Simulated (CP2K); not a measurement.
**SiF3 (trifluorosilyl): UPade/SZV-MOLOPT-SR-GTH (core potential)**

Aim: the vertical electron affinity of SiF3 (trifluorosilyl) at UPade/SZV-MOLOPT-SR-GTH (core potential), from 2 runs. 

Program for the calculation: CP2K 2026.2.

1 further run of the same task is left out (set aside as unsound or not needed).

### 1 The system as given

SiF3 has 4 atoms, charge 0, and is taken as a doublet. As SMILES, `F[Si](F)F`. The coordinates come from a PBE0-D4/def2-TZVP relaxation.

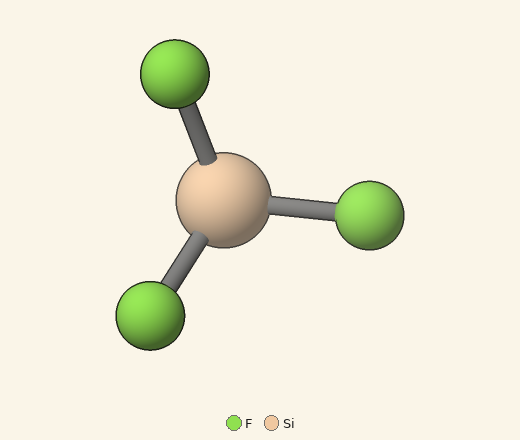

Viewed from a chosen angle; fluorine green, silicon light orange.

### 2 The energy at UPade/SZV-MOLOPT-SR-GTH (core potential)

File gas.inp:

```
&GLOBAL
    PROJECT_NAME gas
    RUN_TYPE ENERGY
    PRINT_LEVEL MEDIUM
&END GLOBAL

&FORCE_EVAL
    METHOD Quickstep
    &DFT
        BASIS_SET_FILE_NAME BASIS_MOLOPT
        POTENTIAL_FILE_NAME GTH_POTENTIALS
        CHARGE 0
        MULTIPLICITY 2
        LSD T
        ! Quickstep
        &QS
            METHOD GPW
            EPS_DEFAULT 1.0E-10
        &END QS
        ! real-space grids
        &MGRID
            CUTOFF 400
            REL_CUTOFF 50
            NGRIDS 4
        &END MGRID
        &POISSON
            PERIODIC NONE
            POISSON_SOLVER WAVELET
        &END POISSON
        &SCF
            SCF_GUESS ATOMIC
            EPS_SCF 1.0E-06
            MAX_SCF 50
            &OT ON
                MINIMIZER DIIS
                PRECONDITIONER FULL_SINGLE_INVERSE
            &END OT
            &OUTER_SCF
                EPS_SCF 1.0E-06
                MAX_SCF 8
            &END OUTER_SCF
        &END SCF
        &XC
            &XC_FUNCTIONAL PADE
            &END XC_FUNCTIONAL
        &END XC
        &PRINT
            &MOMENTS
                PERIODIC F
                REFERENCE COM
                MAX_MOMENT 1
            &END MOMENTS
            &MO_CUBES
                NLUMO 1
                NHOMO -1
                WRITE_CUBE F
            &END MO_CUBES
            &HIRSHFELD OFF
            &END HIRSHFELD
        &END PRINT
    &END DFT
    ! atoms, cell and kinds
    &SUBSYS
        ! vacuum box
        &CELL
            ABC [angstrom] 12.1 12.1 12.1
            PERIODIC NONE
        &END CELL
        &COORD
            F      0.784850    -0.507040     1.151700
            Si    -0.282750     0.213060     0.234280
            F     -0.994260    -0.892250    -0.644340
            F      0.492160     1.186230    -0.741640
        &END COORD
        &TOPOLOGY
            &CENTER_COORDINATES
            &END CENTER_COORDINATES
        &END TOPOLOGY
        &KIND F
            BASIS_SET SZV-MOLOPT-SR-GTH-q7
            POTENTIAL GTH-PADE-q7
        &END KIND
        &KIND Si
            BASIS_SET SZV-MOLOPT-SR-GTH-q4
            POTENTIAL GTH-PADE-q4
        &END KIND
    &END SUBSYS
&END FORCE_EVAL
```

Launch:

```bash
OMP_NUM_THREADS=1 cp2k.psmp gas.inp > gas.out
```

Log:

```text
CP2K| version string:                                       CP2K version 2026.2
[...]
 GLOBAL| Method name                                                        CP2K
[...]
 GLOBAL| Run type                                                         ENERGY
[...]
 DFT| Spin unrestricted (spin-polarized) Kohn-Sham calculation               UKS
 DFT| Multiplicity                                                             2
[...]
 DFT| Charge                                                                   0
[...]
 FUNCTIONAL| PADE:
 QS| Method:                                                                 GPW
[...]
 QS| Density cutoff [a.u.]:                                                200.0
[...]
 QS| Relative density cutoff [a.u.]:                                        25.0
[...]
                             - Atoms:                                          4
[...]
                             - Spherical basis functions:                     16
[...]
 Number of electrons:                                                         13
[...]
     1 OT DIIS     0.80E-01    2.1     0.13703866       -75.6676111015 -7.57E+01
[...]
    46 OT DIIS     0.80E-01    1.8     0.00000093       -76.3984080424 -8.00E-11
  *** SCF run converged in    46 steps ***
[...]
  Overlap energy of the core charge distribution:               0.00000003339112
  Self energy of the core charge distribution:               -200.02118111536734
  Core Hamiltonian energy:                                     57.68065648675614
  Hartree energy:                                              81.03848003785728
  Exchange-correlation energy:                                -15.09636348502494
  Total energy:                                               -76.39840804238773
[...]
                     Mulliken Population Analysis
 #  Atom  Element  Kind  Atomic population (alpha,beta) Net charge  Spin moment
       1     F        1         3.786434     3.685129    -0.471563     0.101305
       2     Si       2         1.640692     0.944707     1.414600     0.695985
       3     F        1         3.786437     3.685084    -0.471521     0.101353
       4     F        1         3.786437     3.685079    -0.471516     0.101357
 # Total charge and spin       13.000000    12.000000    -0.000000     1.000000
[...]
  Dipole moment [Debye]
    X= -0.1027811E+01 Y=  0.7742521E+00 Z=  0.8508893E+00  Total=      1.5426838
[...]
 HOMO - LUMO gap [eV] :    4.755895
 ENERGY| Total FORCE_EVAL ( QS ) energy [hartree]            -76.398408042387729
[...]
```

It took 83 s on 1 thread of Arm Neoverse V2, shared host; peak memory 1.2 GiB.

### 3 The singlet anion

File calc.inp:

```
&GLOBAL
  PROJECT_NAME calc
  RUN_TYPE ENERGY
  PRINT_LEVEL MEDIUM
&END GLOBAL

&FORCE_EVAL
  METHOD Quickstep
  &DFT
    BASIS_SET_FILE_NAME BASIS_MOLOPT
    POTENTIAL_FILE_NAME GTH_POTENTIALS
    CHARGE -1
    MULTIPLICITY 1
    &QS
      METHOD GPW
      EPS_DEFAULT 1.0E-10
    &END QS
    ! plane-wave cutoff in Ry
    &MGRID
      CUTOFF 400
      REL_CUTOFF 50
      NGRIDS 4
    &END MGRID
    ! cluster boundary conditions
    &POISSON
      PERIODIC NONE
      POISSON_SOLVER WAVELET
    &END POISSON
    ! SCF settings
    &SCF
      SCF_GUESS ATOMIC
      EPS_SCF 1.0E-06
      MAX_SCF 30
      &OT ON
        MINIMIZER DIIS
        PRECONDITIONER FULL_SINGLE_INVERSE
      &END OT
      &OUTER_SCF
        EPS_SCF 1.0E-06
        MAX_SCF 8
      &END OUTER_SCF
    &END SCF
    &XC
      &XC_FUNCTIONAL PADE
      &END XC_FUNCTIONAL
    &END XC
    &PRINT
      &MOMENTS
        PERIODIC F
        REFERENCE COM
        MAX_MOMENT 1
      &END MOMENTS
      &MO_CUBES
        NLUMO 1
        NHOMO -1
        WRITE_CUBE F
      &END MO_CUBES
      &HIRSHFELD OFF
      &END HIRSHFELD
    &END PRINT
  &END DFT
  ! structure
  &SUBSYS
    ! vacuum box
    &CELL
      ABC [angstrom] 12.1 12.1 12.1
      PERIODIC NONE
    &END CELL
    &COORD
      SCALED T
      F    0.57351694   0.44594793   0.57823719
      Si   0.48528554   0.50546033   0.50241736
      F    0.42648306   0.41411240   0.42980413
      F    0.54932769   0.58588760   0.42176281
    &END COORD
    &KIND F
      BASIS_SET SZV-MOLOPT-SR-GTH-q7
      POTENTIAL GTH-PADE-q7
    &END KIND
    &KIND Si
      BASIS_SET SZV-MOLOPT-SR-GTH-q4
      POTENTIAL GTH-PADE-q4
    &END KIND
  &END SUBSYS
&END FORCE_EVAL
```

Launch:

```bash
OMP_NUM_THREADS=1 cp2k.psmp -i calc.inp -o calc.out
```

Log:

```text
CP2K| version string:                                       CP2K version 2026.2
[...]
 GLOBAL| Method name                                                        CP2K
[...]
 GLOBAL| Run type                                                         ENERGY
[...]
 DFT| Spin restricted Kohn-Sham (RKS) calculation                            RKS
 DFT| Multiplicity                                                             1
[...]
 DFT| Charge                                                                  -1
[...]
 FUNCTIONAL| PADE:
 QS| Method:                                                                 GPW
[...]
 QS| Density cutoff [a.u.]:                                                200.0
[...]
 QS| Relative density cutoff [a.u.]:                                        25.0
[...]
                             - Atoms:                                          4
[...]
                             - Spherical basis functions:                     16
[...]
 Number of electrons:                                                         26
[...]
     1 OT DIIS     0.80E-01    1.7     0.25986155       -75.9839557538 -7.60E+01
[...]
    20 OT DIIS     0.80E-01    1.2     0.00000067       -76.4010182252 -1.34E-11
  *** SCF run converged in    20 steps ***
[...]
  Overlap energy of the core charge distribution:               0.00000003339113
  Self energy of the core charge distribution:               -200.02118111536734
  Core Hamiltonian energy:                                     59.49957914857346
  Hartree energy:                                              79.77484220060791
  Exchange-correlation energy:                                -15.65425849243082
  Total energy:                                               -76.40101822522564
[...]
                     Mulliken Population Analysis
 #  Atom  Element  Kind  Atomic population                           Net charge
       1     F        1          7.569383                             -0.569383
       2     Si       2          3.291891                              0.708109
       3     F        1          7.569362                             -0.569362
       4     F        1          7.569364                             -0.569364
 # Total charge                             26.000000                 -1.000000
[...]
  Dipole moment [Debye]
    X=  0.1054887E+01 Y= -0.7956473E+00 Z= -0.8749819E+00  Total=      1.5847503
[...]
 HOMO - LUMO gap [eV] :    5.883094
 ENERGY| Total FORCE_EVAL ( QS ) energy [hartree]            -76.401018225225641
[...]
```

Wall time 26 s (1 thread of Arm Neoverse V2, shared host); peak memory 1.1 GiB.

### 4 Results

At UPade/SZV-MOLOPT-SR-GTH (core potential):

```
                                                            quantity         value
                                          doublet SiF3: total energy  -76.39841 Eh
                                         doublet SiF3: dipole moment        1.54 D
                    doublet SiF3: HOMO energy (highest over α and β)      -6.03 eV
                     doublet SiF3: LUMO energy (lowest over α and β)      -4.74 eV
                                                  doublet SiF3: ⟨S²⟩         0.750
                                         singlet anion: total energy  -76.40102 Eh
                                          singlet anion: HOMO energy       4.77 eV
                                          singlet anion: LUMO energy      10.65 eV
singlet anion: HOMO–LUMO gap (to an unbound level, set by the basis)       5.88 eV
                   vertical electron affinity (to the singlet anion)      0.071 eV
```

**Reading.** At fixed nuclei the extra electron is bound by 0.07 eV (6.9 kJ/mol). The basis has no diffuse functions, so the error can be as large as this value. In a minimal basis such a difference can be off by several eV, whatever the method. The HOMO (singlet anion) lies at positive energy, 4.77 eV; only total energies tell whether the electron is bound.
